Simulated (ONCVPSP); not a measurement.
# An ONCV potential for germanium, from input to tests

Do these settings give a usable potential? It is generated, then checked for transferability, scattering, ghosts and hardness.

The numbers are computed with ONCVPSP 4.0.1 (LDA (Perdew-Zunger), scalar-relativistic, spin-unpolarised reference atom).

### Step 1. Settings

Typed settings, in words:

- element: germanium (Ge, Z = 32)
- type: optimised norm-conserving Vanderbilt (ONCV)
- frozen core: [Ar]
- valence charge: 14
- reference configuration: 3d10 4s1.5 4p2.5
- partial waves: 4s: rc 1.80 bohr, ncon 5, nbas 8, qcut 4.5 1/bohr, 1 projector; 4p: rc 2.20 bohr, ncon 3, nbas 7, qcut 4.5 1/bohr, 2 projectors, debl 3.1 Ha; 3d: rc 0.95 bohr, ncon 4, nbas 8, qcut 19.1 1/bohr, 2 projectors, debl 1.9 Ha
- local potential: polynomial inside 0.85 bohr (lpopt 5, dvloc0 3 Ha)
- core correction: not asked for

An earlier all-electron run gives the scale for the radii.

All-electron outer shells of the reference configuration (LDA (Perdew-Zunger), scalar-relativistic, ld1.x):

| shell | level (eV) | outermost node (bohr) | outermost maximum (bohr) |
| --- | --- | --- | --- |
| 3s | -168.64 | 0.26 | 0.54 |
| 3p | -116.28 | 0.23 | 0.54 |
| 3d | -30.43 | – | 0.50 |
| 4s | -12.45 | 0.77 | 1.73 |
| 4p | -4.40 | 0.82 | 2.16 |

### Step 2. The generation run

Input file Ge.dat:

```
# ATOM AND REFERENCE CONFIGURATION
# atsym  z   nc   nv     iexc    psfile
  Ge 32.00    5    3        3      upf
#
#   n    l    f
    1    0    2.00
    2    0    2.00
    2    1    6.00
    3    0    2.00
    3    1    6.00
    3    2   10.00
    4    0    1.50
    4    1    2.50
#
# PSEUDOPOTENTIAL AND OPTIMIZATION
# lmax
    2
#
#   l,   rc,      ep,       ncon, nbas, qcut
    0    1.80    0.00    5    8    4.50
    1    2.20    0.00    3    7    4.50
    2    0.95    0.00    4    8   19.10
#
# LOCAL POTENTIAL
# lloc, lpopt,  rc(5),   dvloc0
    4    5    0.85    3.00
#
# VANDERBILT-KLEINMAN-BYLANDER PROJECTORs
# l, nproj, debl
    0    1    0.50
    1    2    3.10
    2    2    1.90
#
# MODEL CORE CHARGE
# icmod, fcfact, rcfact
    0    0.00    0.00
#
# LOG DERIVATIVE ANALYSIS
# epsh1, epsh2, depsh
   -3.00    5.00    0.02
#
# OUTPUT GRID
# rlmax, drl
    6.00    0.01
#
# TEST CONFIGURATIONS
# ncnf
    4
# nvcnf
#   n    l    f
    3
    3    2   10.00
    4    0    2.00
    4    1    2.00
#
    3
    3    2   10.00
    4    0    2.00
    4    1    1.00
#
    3
    3    2   10.00
    4    0    2.00
    4    1    0.00
#
    3
    3    2   10.00
    4    0    1.00
    4    1    2.00
#
```

On the command line:

```bash
$ oncvpsp.x < Ge.dat > Ge.out
```

Output in Ge.out (without the consistency checks and plot data):

```text
ONCVPSP  (Optimized Norm-Conservinng Vanderbilt PSeudopotential)
scalar-relativistic version 4.0.1

#   n    l    f        energy (Ha)
    1    0    2.00    -4.0211416E+02
    2    0    2.00    -5.0358793E+01
    2    1    6.00    -4.4060244E+01
    3    0    2.00    -6.1973032E+00
    3    1    6.00    -4.2732332E+00
    3    2   10.00    -1.1183310E+00
    4    0    1.50    -4.5738986E-01
    4    1    2.50    -1.6171445E-01

Reference configufation results
  iterations    26
  all-electron total energy (Ha)   -2.09574992D+03

Begin loop to  construct optimized pseudo wave functions
and semi-local pseudopoentials for all angular momenta

Calculating optimized projector #   1

 for l=   0

    Fraction of norm inside rc  0.406151
    Optimizing pswf for qcut=   4.49 a_B^-1,  ecut=  10.10 Ha
    Residual kinetic energy error=  3.82D-04 Ha

    Energy error per electron        Cutoff
         Ha          eV             Ha
         0.01000     0.27211        6.38
         0.00100     0.02721        9.00
         0.00010     0.00272       16.63
         0.00001     0.00027       36.10

   Wellstate for l =  1  n =  6
     eigenvalue =   2.9383
     asymptotic potential =   3.4383
     half-point radius =  3.5075

Calculating optimized projector #   1

 for l=   1

    Fraction of norm inside rc  0.344973
    Optimizing pswf for qcut=   4.51 a_B^-1,  ecut=  10.15 Ha
    Residual kinetic energy error=  1.13D-05 Ha

    Energy error per electron        Cutoff
         Ha          eV             Ha
         0.01000     0.27211        1.90
         0.00100     0.02721        4.59
         0.00010     0.00272        8.13
         0.00001     0.00027       10.85

Calculating optimized projector #   2

 for l=   1

    Fraction of norm inside rc  0.180845
    Optimizing pswf for qcut=   4.51 a_B^-1,  ecut=  10.15 Ha
    Residual kinetic energy error=  7.49D-04 Ha

    Energy error per electron        Cutoff
         Ha          eV             Ha
         0.01000     0.27211        8.22
         0.00100     0.02721        9.93
         0.00010     0.00272       17.09
         0.00001     0.00027       46.44

   Wellstate for l =  2  n =  4
     eigenvalue =   0.7817
     asymptotic potential =   1.2817
     half-point radius =  2.8653

Calculating optimized projector #   1

 for l=   2

    Fraction of norm inside rc  0.769531
    Optimizing pswf for qcut=  19.11 a_B^-1,  ecut= 182.61 Ha
    Residual kinetic energy error=  5.60D-08 Ha

    Energy error per electron        Cutoff
         Ha          eV             Ha
         0.01000     0.27211      108.82
         0.00100     0.02721      129.65
         0.00010     0.00272      145.67
         0.00001     0.00027      159.32

Calculating optimized projector #   2

 for l=   2

    Fraction of norm inside rc  0.060685
    Optimizing pswf for qcut=  19.11 a_B^-1,  ecut= 182.61 Ha
    Residual kinetic energy error=  2.42D-08 Ha

    Energy error per electron        Cutoff
         Ha          eV             Ha
         0.01000     0.27211       92.09
         0.00100     0.02721      116.84
         0.00010     0.00272      136.80
         0.00001     0.00027      153.89

Construct Vanderbilt / Kleinmman-Bylander projectors

B matrix Hermiticity error, ll=   1
   1   2   -1.3345E-04

  Orthonormal projector coefficients  6.6980E+00  5.8728E-01

B matrix Hermiticity error, ll=   2
   1   2    2.9441E-04

  Orthonormal projector coefficients -2.4858E+01 -6.4993E+00

Pseudoatom total energy  -91.944878

Diagnostic tests using Vanderbilt-Kleinman-Bylander pseudopotentials
  1 or more projectors used as specified by nproj input data

   l    rcore       rmatch      e in        delta e   norm test  slope test

   0   1.8083582   1.8632638  -0.4573899  -0.0000025   0.9999996   1.0000206

   1   2.2030168   2.2699052  -0.1617145   0.0000086   1.0000295   1.0005707
   1   2.2030168   2.2699052   2.9382856   0.0001241   1.0001732   1.0001732

   2   0.9534557   0.9824047  -1.1183310  -0.0000223   1.0002196   1.0002468
   2   0.9534557   0.9824047   0.7816690  -0.0000103   1.0004291   1.0004291

 Testing for bound ghosts
   n   l    E NL Schr. Eq   E Basis Diag.   E Cutoff

       0                       -5.093849     57.13  WARNING - GHOST(-)
   1   0       -0.457392       -0.453880     57.13

   2   1       -0.161706       -0.155310     45.51

   3   2       -1.118353       -1.114399    379.16

 Testing for highly-localized positive-energy ghosts
       l    <radius>/rc     E Basis Diag.   E Cutoff

       1        0.988978        4.949737     45.51  WARNING - GHOST(+)

Test configuration 0

   n   l     f        eae           eps        diff
   1   0  2.0000 -402.11416245
   2   0  2.0000  -50.35879340
   2   1  6.0000  -44.06024412
   3   0  2.0000   -6.19730316
   3   1  6.0000   -4.27323321
   3   2 10.0000   -1.11833100   -1.11835333   -2.23D-05
   4   0  1.5000   -0.45738986   -0.45739241   -2.55D-06
   4   1  2.5000   -0.16171445   -0.16170588    8.57D-06

    Total energies and differences
      AE_ref= -2.09574992D+03  AE_tst= -2.09574992D+03  dif=  0.00D+00
      PS_ref= -9.19448779D+01  PS_tst= -9.19448779D+01  dif= -5.12D-13
      PSP excitation error=  5.12D-13

Test configuration 1

   n   l     f        eae           eps        diff
   1   0  2.0000 -402.08062977
   2   0  2.0000  -50.32644349
   2   1  6.0000  -44.02792195
   3   0  2.0000   -6.16409306
   3   1  6.0000   -4.24012984
   3   2 10.0000   -1.08606808   -1.08705180   -9.84D-04
   4   0  2.0000   -0.43912683   -0.43925240   -1.26D-04
   4   1  2.0000   -0.14892182   -0.14892319   -1.37D-06

    Total energies and differences
      AE_ref= -2.09574992D+03  AE_tst= -2.09589639D+03  dif= -1.46D-01
      PS_ref= -9.19448779D+01  PS_tst= -9.20913970D+01  dif= -1.47D-01
      PSP excitation error=  4.63D-05

Test configuration 2

   n   l     f        eae           eps        diff
   1   0  2.0000 -402.41758753
   2   0  2.0000  -50.66042885
   2   1  6.0000  -44.36231138
   3   0  2.0000   -6.49785183
   3   1  6.0000   -4.57387974
   3   2 10.0000   -1.41893132   -1.41861884    3.12D-04
   4   0  2.0000   -0.74035930   -0.74048898   -1.30D-04
   4   1  1.0000   -0.42168356   -0.42172360   -4.00D-05

    Total energies and differences
      AE_ref= -2.09574992D+03  AE_tst= -2.09561576D+03  dif=  1.34D-01
      PS_ref= -9.19448779D+01  PS_tst= -9.18107126D+01  dif=  1.34D-01
      PSP excitation error= -5.76D-06

Test configuration 3

   n   l     f        eae           eps        diff
   1   0  2.0000 -402.82896647
   2   0  2.0000  -51.06524012
   2   1  6.0000  -44.76797458
   3   0  2.0000   -6.90170724
   3   1  6.0000   -4.97763329
   3   2 10.0000   -1.82065486   -1.81776268    2.89D-03
   4   0  2.0000   -1.08907448   -1.08926723   -1.93D-04

    Total energies and differences
      AE_ref= -2.09574992D+03  AE_tst= -2.09503822D+03  dif=  7.12D-01
      PS_ref= -9.19448779D+01  PS_tst= -9.12329809D+01  dif=  7.12D-01
      PSP excitation error= -1.99D-04

Test configuration 4

   n   l     f        eae           eps        diff
   1   0  2.0000 -402.48308540
   2   0  2.0000  -50.72362173
   2   1  6.0000  -44.42540208
   3   0  2.0000   -6.56285514
   3   1  6.0000   -4.63863732
   3   2 10.0000   -1.48192683   -1.47949528    2.43D-03
   4   0  1.0000   -0.77648231   -0.77624293    2.39D-04
   4   1  2.0000   -0.45009256   -0.45004099    5.16D-05

    Total energies and differences
      AE_ref= -2.09574992D+03  AE_tst= -2.09529322D+03  dif=  4.57D-01
      PS_ref= -9.19448779D+01  PS_tst= -9.14882028D+01  dif=  4.57D-01
      PSP excitation error=  2.01D-05
```

It took 2.7 s on 1 thread, shared host.

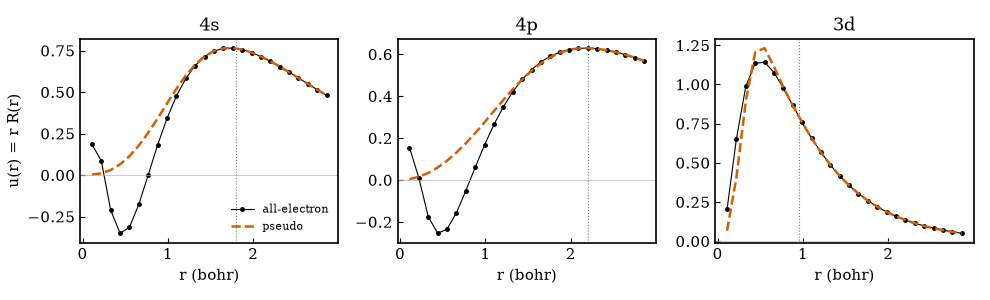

All-electron and pseudo partial waves (4s, 4p, 3d), with the matching radii dotted. The curves join 26 sampled radii, too few to resolve the innermost nodes.

### Step 3. The configuration tests of the same run

The tests as a table, with energies relative to 3d10 4s1.5 4p2.5.

```csv
valence configuration,charge,ΔE all-electron (eV),error AE − PS (meV)
3d10 4s2 4p2,0,-3.986,+1.3
3d10 4s2 4p1,+1,3.651,-0.2
3d10 4s2 4p0,+2,19.366,-5.4
3d10 4s1 4p2,+1,12.427,+0.5
```

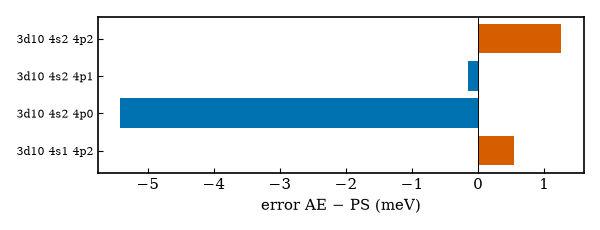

Error of the potential in each test configuration.

### Step 4. Logarithmic derivatives

Taken from the files of the generation run. The phase is arctan(r·R′/R) of the radial function R, unwrapped, with energies in Ha. A pole is an energy at which the radial function vanishes at the test radius. The pseudo phase is shifted by a multiple of π to meet the all-electron one at the reference energy. Levels narrower than the energy grid can be missing from the poles. The last column is the largest difference on the grid between −0.5 and +0.5 Ha.

| channel | radius (bohr) | reference (Ha) | poles AE | poles PS | window around the reference with phases within 0.05 rad (Ha) | largest difference near zero (rad) |
| --- | --- | --- | --- | --- | --- | --- |
| s | 1.83 | -0.46 | 1.60 | 1.49 | below 2.6 | 0.003 |
| p | 2.23 | -0.16 | 1.10 | 1.09, 4.65 | below 4.3 | 0.000 |
| d | 0.96 | -1.12 | 0.69 | 0.69 | the whole range | 0.000 |

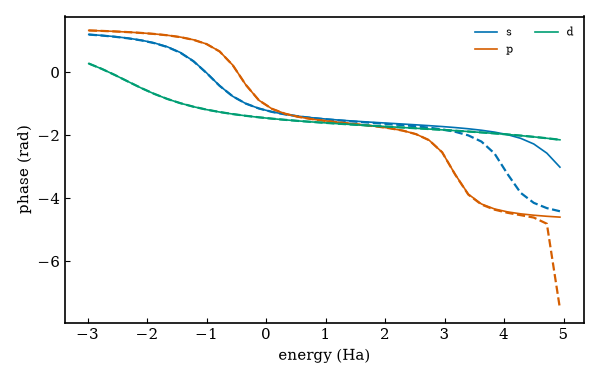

Phases by channel: all-electron solid, pseudo dashed.

### Step 5. Convergence and ghost test

From the same output: the cutoffs (Ha) at which the residual kinetic energy of the hardest occupied pseudo-wave falls to 1 and 0.1 mHa per electron are 130 Ha and 146 Ha.

The program's own ghost test: GHOST(-) flagged for s at -138.6 eV; GHOST(+) flagged for p at 134.7 eV.

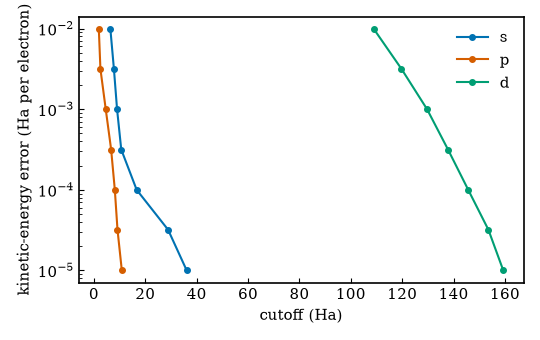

Convergence profile of the first projector's wave in each channel.

### Step 6. Outcome

| quantity | value |
| --- | --- |
| cutoffs for 1 and 0.1 mHa per electron, occupied waves | 130 Ha and 146 Ha |
| bound ghosts | s at -138.61 eV |
| GHOST(+) flags | p at 135 eV |
| largest test error (AE − PS) | -5.4 meV, for 3d10 4s2 4p0 |
| largest phase difference near zero energy, channels read | 0.003 rad |

What this shows: A bound ghost (s) makes it unfit for use: electrons can fall into a state that the atom doesn't have. The worst unpolarised test, 3d10 4s2 4p0, is off by 5.4 meV on 19.4 eV; by total energies transferability rates as good. Atomic tests can pass in spite of a ghost, since they solve only for the levels asked. The potential is very hard: the looser tolerance needs 130 Ha. At the looser tolerance the 3d wave is the slowest; 4s needs 9 Ha. Near zero energy the phases of the channels with partial waves agree within 0.003 rad. The program also flags highly localised states, GHOST(+) (p).
